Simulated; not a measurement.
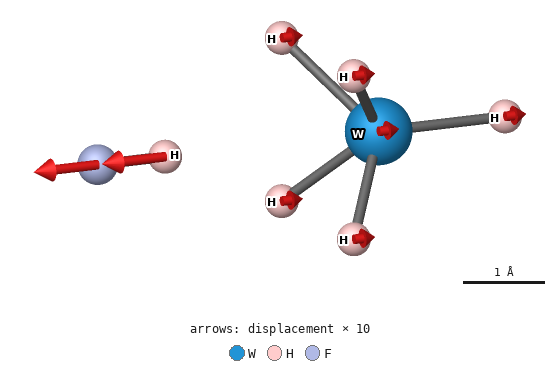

This is a relaxation of WH₆F (multiplicity 2). The starting structure is drawn; red arrows show the displacements, 10 times their true length. The two geometries are superimposed by the best rigid fit.

Style: ball-and-stick. Shown at a tilt.

The run was meant to prepare an end point of a later path (reaction) calculation, from a guessed geometry; whether the relaxed structure still is that end point isn't judged here.

These are results of UKS B3LYP-D4/def2-SVP, not measurements.

Input file:
```yaml
crystal:
  periodic: [false, false, false]
  atoms:
    - { symbol: W, position_ang: [0.0, 0.0, -0.615413] }
    - { symbol: H, position_ang: [0.0, 0.0, 2.306203] }
    - { symbol: H, position_ang: [1.47438, -0.000287, 0.216535] }
    - { symbol: H, position_ang: [-0.000287, 1.47438, 0.216535] }
    - { symbol: H, position_ang: [-1.47438, 0.000287, 0.216535] }
    - { symbol: H, position_ang: [0.000287, -1.47438, 0.216535] }
    - { symbol: H, position_ang: [0.0, 0.0, -2.346216] }
    - { symbol: F, position_ang: [0.0, 0.0, 3.229286] }
magnetization:
  spin_polarized: true
  initial_magnetization: 1
basis:
  gaussian: { orbitals: def2-SVP }
hamiltonian:
  xc: b3lyp
  dispersion: d4
relax:
  f_tol: 0.03
  max_steps: 50
output:
  orbitals: {}
```

Launched with:
```bash
dft run input.yaml --threads 2 --pin off --max-ram 3072MiB --backend cpu --events-out ev --progress --plain --runs-dir out
```

> Describe the change and its energy.

After 3 accepted moves (4 points after the start) the energy has fallen by 0.03 kcal/mol. The largest force component goes from 0.063 to 0.0028 eV/Å. The line search rejected the trial step at point 2 of the run, counted from 0. The largest moves after the best rigid fit, 0.088 Å, are those of H2 and F8. By element the largest moves are F 0.088 Å, H 0.087 Å, W 0.029 Å. Among the contacts that change: W1–H2 2.922 → 3.037 Å.

Limits of the set-up: the start holds two separate molecules, 2.6 Å apart at their closest, whose relative position is a soft coordinate.

The B3LYP-D4/def2-SVP relaxation behind this (8 atoms in its input) took 15 s of wall time on 2 threads of Arm Neoverse V1, with a peak memory of 0.19 GiB. The host was shared, so the time is rough. The program was a development build.
